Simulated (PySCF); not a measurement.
**Run report: C6H9NO, NMR shielding calculation**

System: C6H9NO, SMILES CC(=O)N1CC=CC1.
Method: GIAO wB97X-D/6-31G* NMR shielding, non-relativistic, gas phase (PySCF 2.14.0).

The geometry comes from this level: GFN2-xTB. It belongs to a series of runs on one base structure; here: wB97X-D/6-31G*; guess sap; aux def2-universal-jkfit. Figures and captions count atoms from 1; the log counts them from 0 in places.

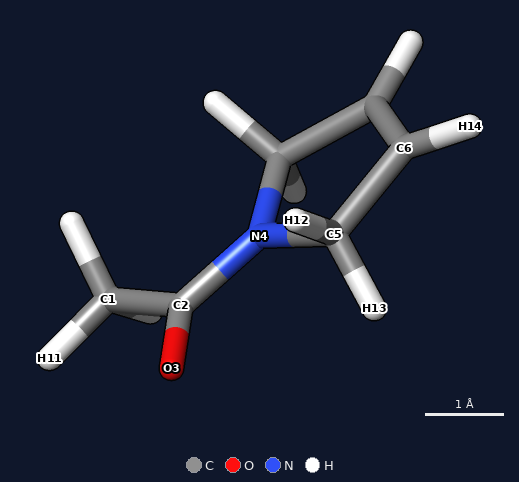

The structure (stick view, seen at a tilt; atoms are numbered from 1 in the order of the input). Bond lengths as drawn: C–C 1.32 to 1.51 Å, C–H 1.07 to 1.10 Å, C–N 1.35 to 1.46 Å and C–O 1.22 Å.

**The input**
```
{"job": {"kind": "nmr", "xc": "wB97X-D", "basis": "6-31G*", "pop": false, "scf": {"guess": "sap", "aux": "def2-universal-jkfit"}}, "charge": 0, "multiplicity": 1}
C      2.397232    -0.264281    -0.248423
C      1.305071     0.782397    -0.210356
O      1.518703     1.973921    -0.328981
N      0.054622     0.307590    -0.032479
C     -1.084179     1.211945     0.025189
C     -2.236920     0.285952     0.225672
C     -1.835411    -0.971910     0.280987
C     -0.348689    -1.074747     0.124564
H      2.226660    -0.961527    -1.065867
H      2.421760    -0.821782     0.685475
H      3.351103     0.234124    -0.394208
H     -0.966518     1.925927     0.849257
H     -1.162216     1.793573    -0.901320
H     -3.244004     0.650538     0.307839
H     -2.444881    -1.846368     0.417453
H     -0.076558    -1.679033    -0.751719
H      0.117226    -1.534289     1.007008
```

The first line tells a small driver script what to run in PySCF; the rest is the geometry in Å.

Run on 1 CPU thread, shared host.

Run as:
```bash
OMP_NUM_THREADS=1 python <driver script> task.json out
```

**What the program printed**
```
final grid: 137800 points
cycle   1  E = -354.0146827063  dE =  5.471e+00  |g| = 6.071e+00  |ddm| = 3.135e+01
cycle   2  E = -326.2010953818  dE =  2.781e+01  |g| = 1.087e+01  |ddm| = 3.166e+01
cycle   3  E = -363.5372824205  dE = -3.734e+01  |g| = 1.139e+00  |ddm| = 9.511e+00
cycle   4  E = -363.7473080282  dE = -2.100e-01  |g| = 7.663e-01  |ddm| = 1.851e+00
cycle   5  E = -363.8878059320  dE = -1.405e-01  |g| = 1.392e-01  |ddm| = 7.249e-01
cycle   6  E = -363.8911588907  dE = -3.353e-03  |g| = 8.728e-02  |ddm| = 2.061e-01
cycle   7  E = -363.8930313608  dE = -1.872e-03  |g| = 8.593e-03  |ddm| = 7.879e-02
cycle   8  E = -363.8930572725  dE = -2.591e-05  |g| = 4.889e-03  |ddm| = 1.569e-02
cycle   9  E = -363.8930629922  dE = -5.720e-06  |g| = 1.827e-03  |ddm| = 6.279e-03
cycle  10  E = -363.8930640131  dE = -1.021e-06  |g| = 6.831e-04  |ddm| = 2.636e-03
cycle  11  E = -363.8930641341  dE = -1.211e-07  |g| = 1.777e-04  |ddm| = 8.867e-04
cycle  12  E = -363.8930641440  dE = -9.838e-09  |g| = 7.182e-05  |ddm| = 2.770e-04
cycle  13  E = -363.8930641460  dE = -2.088e-09  |g| = 1.496e-05  |ddm| = 1.642e-04
cycle  14  E = -363.8930641461  dE = -7.253e-11  |g| = 8.460e-06  |ddm| = 3.133e-05
converged SCF energy = -363.8930641461

GIAO shielding tensors (ppm)
atom      isotropic    diamagn.    paramagn.     s11        s22        s33       span
  0 C      173.968     254.538     -80.571    155.353    169.054    197.496     42.143
  1 C       40.482     244.420    -203.938    -35.453     45.932    110.967    146.420
  2 O      -59.866     398.467    -458.334   -358.113   -147.853    326.366    684.479
  3 N      153.384     327.133    -173.748     61.570    141.047    257.537    195.967
  4 C      143.408     246.886    -103.478    122.391    140.103    167.730     45.338
  5 C       73.063     257.105    -184.042    -25.641     85.793    159.036    184.677
  6 C       75.951     256.674    -180.723    -20.186     95.181    152.860    173.046
  7 C      143.607     249.255    -105.648    121.111    141.733    167.979     46.868
  8 H       30.693      31.379      -0.686     26.958     30.723     34.398      7.440
  9 H       30.694      31.384      -0.691     26.957     30.729     34.394      7.437
 10 H       30.692      29.297       1.394     26.627     29.391     36.056      9.428
 11 H       28.257      30.679      -2.421     23.847     27.310     33.614      9.768
 12 H       28.250      30.669      -2.420     23.831     27.318     33.600      9.768
 13 H       26.594      28.290      -1.695     25.507     25.764     28.513      3.006
 14 H       26.803      28.597      -1.794     25.425     26.107     28.876      3.451
 15 H       28.371      31.830      -3.460     24.133     28.145     32.834      8.701
 16 H       28.373      31.838      -3.465     24.141     28.132     32.845      8.705
```

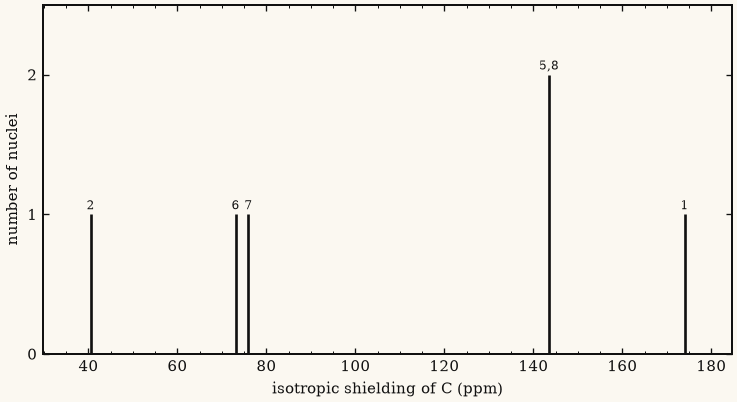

Isotropic shieldings of the carbon nuclei in this fixed geometry, labelled by atom number; shielding grows to the right, so chemical shift grows to the left. The least shielded is C2 (40.5 ppm), the most shielded C1 (174.0 ppm).

**Results in brief**

- outcome: converged
- total energy: −363.893064 hartree
- HOMO: −8.33 eV
- LUMO: 2.40 eV
- dipole moment: 3.96 D
- isotropic shielding, C: 40.5 to 174.0 ppm
- isotropic shielding, O: −59.9 ppm
- isotropic shielding, N: 153.4 ppm
- isotropic shielding, H: 26.6 to 30.7 ppm
- wall time: 20 s
- peak memory: 0.71 GiB

Settings chosen away from the usual ones: wB97X-D/6-31G*; guess sap; aux def2-universal-jkfit.

Hardware used: one thread of Arm Neoverse V2. The machine was shared with other jobs.
